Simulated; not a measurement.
# interstitial Ge in Si: molecular dynamics, part 2 of 3

Aim: see whether the interstitial stays in its void or moves on. The start is relaxed first. Runs: 130 steps of 3 fs under a Nosé-Hoover thermostat at 900 K; 170 steps of 2 fs at constant energy, with velocities drawn for 1260 K. The host cell (diamond) has 16 atoms; the extra atom is the last.

DFT PBE, plane waves, PAW, scalar-relativistic, no spin polarisation. Earlier steps stand in the parts before.

## (7) Frames from the trajectory

Extended XYZ, with forces in eV/Å:

```xyz
17
Lattice="0.000 5.430 5.430 5.430 0.000 5.430 5.430 5.430 0.000" Properties=species:S:1:pos:R:3:forces:R:3 pbc="T T T" time_fs=66.0 T=416 dE=1.0418
Si   -0.172   -0.084   -0.024   -0.760   -0.634    0.392
Si    1.084    1.328    1.533    0.201   -0.106    0.150
Si    2.125    2.510   -0.129    1.566    0.666   -0.043
Si    3.601    4.038    1.193    0.959   -0.245   -0.185
Si    3.050    0.219    2.806   -0.048    0.103    0.090
Si    4.695    1.527    3.914   -0.715    0.511   -0.151
Si    5.601    3.147    2.423   -0.656   -0.037   -0.695
Si    6.926    4.313    3.931   -0.335    0.048    0.788
Si   -0.150    2.531    3.042   -0.379   -0.137    0.272
Si    1.369    4.015    3.948   -0.152   -0.325    0.267
Si    2.533    5.521    2.657    0.673   -0.536    0.145
Si    3.831    6.547    4.295    0.028    0.198    0.532
Si    3.052    2.564    5.312    0.323    0.190   -0.140
Si    4.338    4.000    6.986    0.133    0.128   -0.617
Si    5.576    5.426    5.548   -0.295    0.160   -0.336
Si    6.914    6.993    6.731   -0.571   -0.094   -0.488
Ge    2.027    4.617    6.203    0.027    0.111    0.018
17
Lattice="0.000 5.430 5.430 5.430 0.000 5.430 5.430 5.430 0.000" Properties=species:S:1:pos:R:3:forces:R:3 pbc="T T T" time_fs=129.0 T=424 dE=1.1486
Si   -0.278   -0.133   -0.170    0.152   -0.740    1.028
Si    1.108    1.380    1.441   -0.396   -0.398    0.303
Si    2.329    2.651   -0.008   -0.379   -0.240   -1.444
Si    3.609    3.965    1.240    3.020    0.469    0.069
Si    3.027    0.187    2.895    0.011   -0.108   -0.337
Si    4.641    1.548    3.885   -0.789    0.687   -0.169
Si    5.716    3.077    2.388   -1.347   -0.698   -1.364
Si    6.793    4.290    3.903    0.772    0.515    1.946
Si   -0.208    2.566    2.987    0.463   -0.485    0.372
Si    1.423    3.910    4.061   -0.441    0.111   -0.544
Si    2.597    5.389    2.633   -0.702    0.289    0.765
Si    3.775    6.557    4.276   -0.454    0.950   -0.322
Si    3.097    2.659    5.369    0.742   -0.449   -0.808
Si    4.449    4.032    6.870   -0.863    0.670   -0.010
Si    5.462    5.593    5.449    0.818   -0.957   -0.130
Si    6.983    6.915    6.621   -0.315   -0.259    0.551
Ge    1.969    4.620    6.329   -0.292    0.644    0.092
17
Lattice="0.000 5.430 5.430 5.430 0.000 5.430 5.430 5.430 0.000" Properties=species:S:1:pos:R:3:forces:R:3 pbc="T T T" time_fs=195.0 T=425 dE=1.4324
Si   -0.142    0.114   -0.387    0.086   -1.337    1.573
Si    1.187    1.485    1.263   -0.204    0.238    0.331
Si    2.786    2.799    0.268   -1.598   -1.112   -2.221
Si    4.126    4.152    1.283    2.557    0.755    0.852
Si    2.811    0.110    3.019   -0.007    0.116   -0.537
Si    4.368    1.564    3.708   -0.851    1.518   -0.039
Si    5.929    2.820    2.500   -0.885   -0.033   -1.799
Si    6.860    4.092    4.118   -0.034    0.326    1.859
Si   -0.255    2.595    2.725    0.674   -0.284    0.505
Si    1.260    3.763    4.118    0.292    0.901   -1.431
Si    2.741    5.182    2.748   -1.226    0.783    0.469
Si    3.878    6.747    4.172   -1.069    0.191   -0.486
Si    2.956    2.693    5.356    0.746   -1.034   -0.493
Si    4.142    4.161    6.881   -0.148    0.483   -0.395
Si    5.310    5.532    5.386    1.474   -1.225    0.171
Si    7.027    6.606    6.521    0.146    0.158    1.263
Ge    1.790    4.686    6.391    0.047   -0.445    0.379
17
Lattice="0.000 5.430 5.430 5.430 0.000 5.430 5.430 5.430 0.000" Properties=species:S:1:pos:R:3:forces:R:3 pbc="T T T" time_fs=261.0 T=406 dE=1.6599
Si   -0.113    0.339   -0.500    0.480   -0.933    1.433
Si    1.321    1.591    1.167   -0.172   -0.033    0.171
Si    3.163    2.773    0.217   -1.778   -1.350   -1.228
Si    4.301    4.242    1.435    2.024    0.207   -1.160
Si    2.553    0.137    3.078    0.308    0.136   -1.060
Si    4.095    1.698    3.593   -0.518    0.406    0.437
Si    5.926    2.842    2.580   -1.891   -0.621   -1.478
Si    6.943    3.856    4.205    0.865    1.224    2.797
Si   -0.213    2.723    2.692    1.138   -0.616   -0.247
Si    1.306    4.004    3.928    0.094    0.330   -0.027
Si    2.868    5.303    2.697   -1.487    0.740    1.327
Si    4.171    6.650    4.127   -0.730    0.843   -0.188
Si    2.675    2.519    5.341    1.367    0.415   -1.292
Si    3.997    4.154    6.826   -0.202    0.354   -0.231
Si    5.479    5.402    5.475    0.351   -1.726   -0.189
Si    6.919    6.611    6.729    0.271   -0.220    0.676
Ge    1.633    4.520    6.426   -0.121    0.846    0.260
17
Lattice="0.000 5.430 5.430 5.430 0.000 5.430 5.430 5.430 0.000" Properties=species:S:1:pos:R:3:forces:R:3 pbc="T T T" time_fs=324.0 T=927 dE=0.7443
Si   -0.082    0.338   -0.252    0.125   -1.450    0.291
Si    1.325    1.487    1.192    0.911    0.493   -0.013
Si    3.037    2.510   -0.018   -0.229    0.326   -0.389
Si    4.018    4.242    1.200    0.507    0.153   -0.293
Si    2.675    0.081    2.741    0.765    0.102    0.432
Si    4.046    1.528    3.794   -0.185    1.571   -0.118
Si    5.483    3.047    2.628    0.184   -1.227    0.237
Si    7.063    3.966    4.180   -0.715    0.066    0.300
Si    0.157    2.744    2.671   -0.290   -0.353    0.441
Si    1.375    4.276    3.842    0.391    0.315    0.471
Si    2.903    5.624    2.672   -0.495   -0.213   -0.073
Si    4.511    6.587    4.059   -0.556    0.566    0.402
Si    2.652    2.744    5.334    0.963   -0.659   -1.450
Si    4.091    3.921    6.825   -0.058    0.725   -0.079
Si    5.620    5.242    5.639    0.443   -0.302   -0.643
Si    6.845    6.858    6.778   -0.535    0.181    0.730
Ge    1.506    4.385    6.543   -1.227   -0.295   -0.245
17
Lattice="0.000 5.430 5.430 5.430 0.000 5.430 5.430 5.430 0.000" Properties=species:S:1:pos:R:3:forces:R:3 pbc="T T T" time_fs=390.0 T=644 dE=1.5127
Si   -0.115    0.040   -0.178    1.931   -0.676    1.014
Si    1.752    1.374    1.376   -1.235    1.063   -1.292
Si    2.687    2.597   -0.441    0.833   -0.373    1.771
Si    3.886    4.138    1.082   -1.194    0.271    0.064
Si    3.049    0.044    2.643    1.084   -1.000   -0.099
Si    4.139    1.391    4.127   -1.402    2.446   -1.182
Si    5.138    2.939    2.640    0.710   -0.822    0.704
Si    7.032    4.254    3.974   -1.056   -0.159   -0.657
Si    0.417    2.755    2.749   -0.850   -0.693   -0.181
Si    1.586    4.358    3.938   -0.607    0.621   -0.608
Si    2.845    5.805    2.608    0.242   -0.824   -0.597
Si    4.385    6.748    4.099    0.675    0.325   -0.641
Si    2.765    2.978    5.289    1.178   -1.571    0.391
Si    4.390    3.927    6.722   -0.402    0.122    0.737
Si    5.733    5.336    5.536   -0.626    0.639   -0.814
Si    6.784    7.017    6.683    0.193    0.100    0.759
Ge    1.215    4.189    6.713    0.526    0.531    0.630
```

On run 1: Against a set 900 K the second half averages 649 K with a spread of 147 K (in equilibrium 17 atoms would scatter by about 184 K, over a far longer run); 73 meV/atom has gone into potential energy, and a thermostat that acts over some 200 fs has not made it up in 390 fs. The conserved energy strays from its start by at most 1.17 meV/atom, 1.7 % of the mean kinetic energy, so a step of 3 fs is short enough over this time. The farthest move is 1.14 Å against a mean nearest distance of 2.3 Å: a large displacement, and the run is too short to tell whether atoms leave their places. The interstitial Ge17 strays up to 1.33 Å from where this run began and ends 1.33 Å from it (the host's drift taken out).

## (8) Run 2

170 steps of 2 fs at constant energy, with velocities drawn for 1260 K, starting from the last frame of an earlier run, with new velocities.

Contents of input.yaml:

```yaml
accuracy: low
crystal:
  lattice:
    - [0.0, 5.43, 5.43]
    - [5.43, 0.0, 5.43]
    - [5.43, 5.43, 0.0]
  atoms:
    - { symbol: Si, position: [-0.00207817, -0.03066414, 0.00947262] }
    - { symbol: Si, position: [0.09180275, 0.16156858, 0.16115982] }
    - { symbol: Si, position: [-0.0488486, -0.03228869, 0.52708257] }
    - { symbol: Si, position: [0.12283252, 0.07635045, 0.63932834] }
    - { symbol: Si, position: [-0.03339281, 0.52006522, 0.04148018] }
    - { symbol: Si, position: [0.1269034, 0.63311138, 0.1291953] }
    - { symbol: Si, position: [0.04068268, 0.44558232, 0.50058146] }
    - { symbol: Si, position: [0.11015935, 0.62161837, 0.67333993] }
    - { symbol: Si, position: [0.4684548, 0.0378929, 0.03892271] }
    - { symbol: Si, position: [0.61793635, 0.10735933, 0.18468326] }
    - { symbol: Si, position: [0.51270606, -0.03238991, 0.5563292] }
    - { symbol: Si, position: [0.59502495, 0.15982248, 0.64768508] }
    - { symbol: Si, position: [0.50655573, 0.46746173, 0.04181629] }
    - { symbol: Si, position: [0.57643059, 0.66157192, 0.14684369] }
    - { symbol: Si, position: [0.47321371, 0.54622992, 0.50953426] }
    - { symbol: Si, position: [0.6369255, 0.59386716, 0.65539636] }
    - { symbol: Ge, position: [0.89196734, 0.34429479, -0.12056067] }
basis:
  ecutwfc: 420.0
kpoints:
  mp_grid: { grid: [2, 2, 2] }
hamiltonian:
  xc: pbe
  pseudopotentials: { kind: paw, paw: { folder: soft_1 } }
scf:
  occupations: { method: fermi_dirac, width: 0.02 }
  lower_state_search: "off"
md:
  timestep: 2
  n_steps: 170
  ensemble: nve
  temperature: 1260.0
  initial_velocities: maxwell_boltzmann
  seed: 692894
```

Started as:

```bash
dft run input.yaml --threads 1 --pin off --max-ram 3072MiB --backend cpu --events-out ev --progress --plain --runs-dir out
```

The program printed (excerpt; [...] marks lines left out):

```text
Warning: md: disabling space-group detection — thermal motion breaks the input geometry's symmetry, so no spatial operation reduces the k-mesh or symmetrises the density; time reversal is kept, so that k and −k are solved as one point where they differ and the mesh holds both, and exact [...]
Warning: RAYON_NUM_THREADS=1 ignored (pool sized by the plan → 1); use --threads N
[...]
Pseudopotentials: kind: paw
Pseudopotential: Si, paw, valence charge 4, recommended cutoff 420 eV (normal), <dir>
Pseudopotential: Ge, paw, valence charge 14, recommended cutoff 420 eV (normal), <dir>
Functional definition: PBE
[...]
md step    14: t =    28.00 fs  T =   704.9 K  F+E_penalty+E_count = -14460.34768576 eV  E_kin = 1.457872 eV  conserved = -14458.88981414 eV  (5 SCF iters)
[...]
md step    21: t =    42.00 fs  T =  1168.0 K  F+E_penalty+E_count = -14461.31015822 eV  E_kin = 2.415538 eV  conserved = -14458.89461994 eV  (5 SCF iters)
[...]
md step    28: t =    56.00 fs  T =  1041.6 K  F+E_penalty+E_count = -14461.04395966 eV  E_kin = 2.154152 eV  conserved = -14458.88980725 eV  (7 SCF iters)
md step    29: t =    58.00 fs  T =  1047.7 K  F+E_penalty+E_count = -14461.05722069 eV  E_kin = 2.166885 eV  conserved = -14458.89033541 eV  (6 SCF iters)
```

## (9) The output, continued: dynamics from the last frame of the run before

Output, continued (excerpt; [...] marks lines left out):

```text
md step    30: t =    60.00 fs  T =  1063.7 K  F+E_penalty+E_count = -14461.09094426 eV  E_kin = 2.199911 eV  conserved = -14458.89103318 eV  (8 SCF iters)
[...]
md step    44: t =    88.00 fs  T =  1053.2 K  F+E_penalty+E_count = -14461.06974685 eV  E_kin = 2.178098 eV  conserved = -14458.89164918 eV  (4 SCF iters)
[...]
  atom   5  Si     0.98946698    -1.03479268     0.50094021
  atom   6  Si    -2.01164469     0.58074993     0.34479121
  atom   7  Si     0.75644224     0.39692152    -1.24662395
  atom   8  Si     0.29752167     0.71162149     2.01202412
[...]
--- Band table (eV; the first three rows and the last of 8) ---
[...]
--- MD trajectory: 170 steps, t = 0.0 → 340.0 fs ---
  final state: T = 1080.4 K   F+E_penalty+E_count = -14461.12662439 eV   E_kin = 2.234394 eV
  conserved energy: peak-to-peak 8.723e-3 eV (5.131e-4 eV/atom) over 340.0 fs
```

It took 17 min on 1 thread of Arm Neoverse V2, shared host; peak memory 0.62 GiB.

## (10) The trajectory

The trajectory, every 9 steps (energies from step 0); msd is the mean square displacement from the start, the centre of mass held:

| time (fs) | T (K) | potential energy change (meV/atom) | total energy change (meV/atom) | msd Ge (Å²) | msd Si (Å²) |
| --- | --- | --- | --- | --- | --- |
| 0.0 | 1260 | 0.0 | 0.00 | 0.000 | 0.000 |
| 18.0 | 588 | 82.0 | 0.30 | 0.019 | 0.020 |
| 36.0 | 1018 | 29.5 | 0.03 | 0.034 | 0.036 |
| 54.0 | 1049 | 25.9 | 0.22 | 0.041 | 0.049 |
| 72.0 | 1089 | 20.9 | 0.06 | 0.056 | 0.062 |
| 90.0 | 1066 | 23.7 | 0.11 | 0.044 | 0.092 |
| 108.0 | 1284 | -3.0 | -0.01 | 0.024 | 0.139 |
| 126.0 | 827 | 52.9 | 0.25 | 0.027 | 0.198 |
| 144.0 | 921 | 41.4 | 0.13 | 0.029 | 0.227 |
| 162.0 | 1174 | 10.5 | 0.02 | 0.039 | 0.229 |
| 180.0 | 1121 | 17.0 | -0.02 | 0.090 | 0.226 |
| 198.0 | 759 | 61.3 | 0.29 | 0.169 | 0.217 |
| 216.0 | 1239 | 2.6 | 0.05 | 0.226 | 0.199 |
| 234.0 | 1007 | 30.9 | 0.02 | 0.286 | 0.198 |
| 252.0 | 924 | 41.0 | 0.10 | 0.348 | 0.184 |
| 270.0 | 1264 | -0.4 | -0.01 | 0.374 | 0.161 |
| 288.0 | 835 | 52.0 | 0.27 | 0.417 | 0.154 |
| 306.0 | 1318 | -7.1 | 0.02 | 0.492 | 0.152 |
| 324.0 | 1165 | 11.7 | 0.10 | 0.589 | 0.194 |
| 340.0 | 1080 | 21.9 | 0.07 | 0.674 | 0.250 |

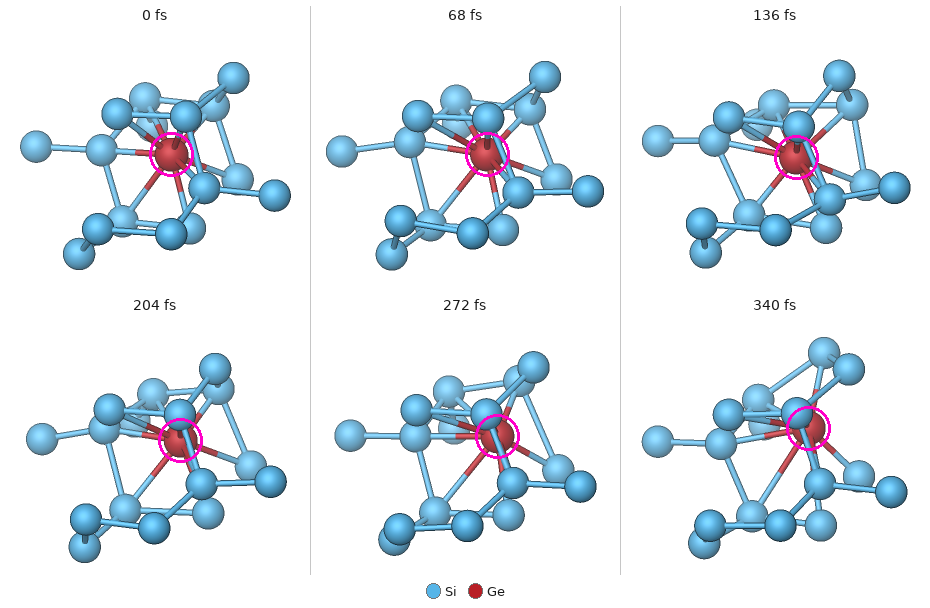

The system at six times, viewed slightly off an axis. Each atom of the cell is drawn once, at one copy chosen for all pictures, so bonds across the cell's faces may be missing. Atoms are followed across the cell's faces. Sticks are the contacts of the first frame, kept unless stretched by 40 %.

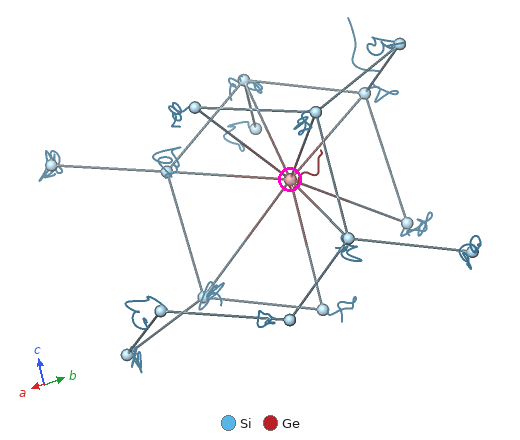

The track of every atom over the whole run, drawn from its starting place (pale balls).

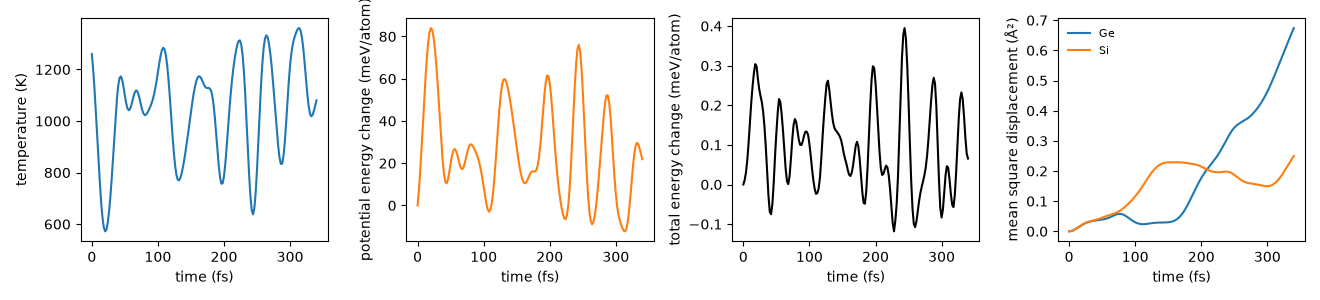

Traces against time; each panel has its own scale.

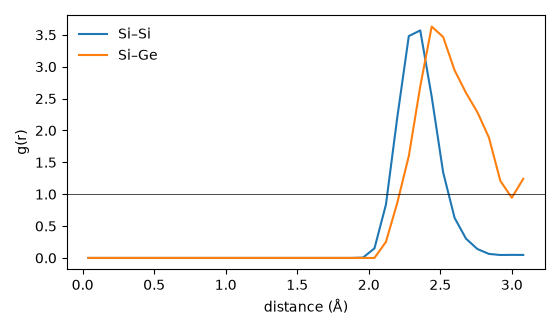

Pair distribution functions over the second half of the run, in bins of 0.08 Å, lightly smoothed, out to 3.1 Å.

First peaks of g(r) (not always the tallest), and, where a minimum follows, the mean number of second-named atoms round a first-named one up to the next minimum:

| pair | peak (Å) | height | minimum (Å) | neighbours |
| --- | --- | --- | --- | --- |
| Si–Si | 2.36 | 3.6 | - | - |
| Si–Ge | 2.44 | 3.6 | - | - |

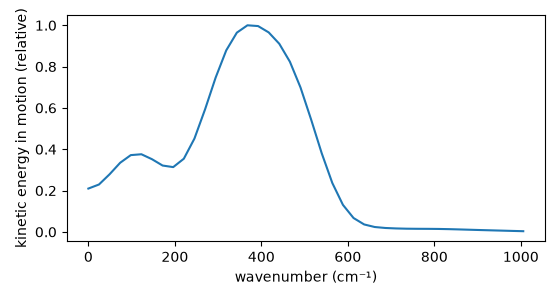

Power spectrum of the mass-weighted velocities; a run of 340 fs resolves no finer than about 200 cm⁻¹.

Maxima of the velocity power spectrum (cm⁻¹, relative height; resolution about 200 cm⁻¹): 120 (38), 370 (100).

(Continued in part 3 of 3.)
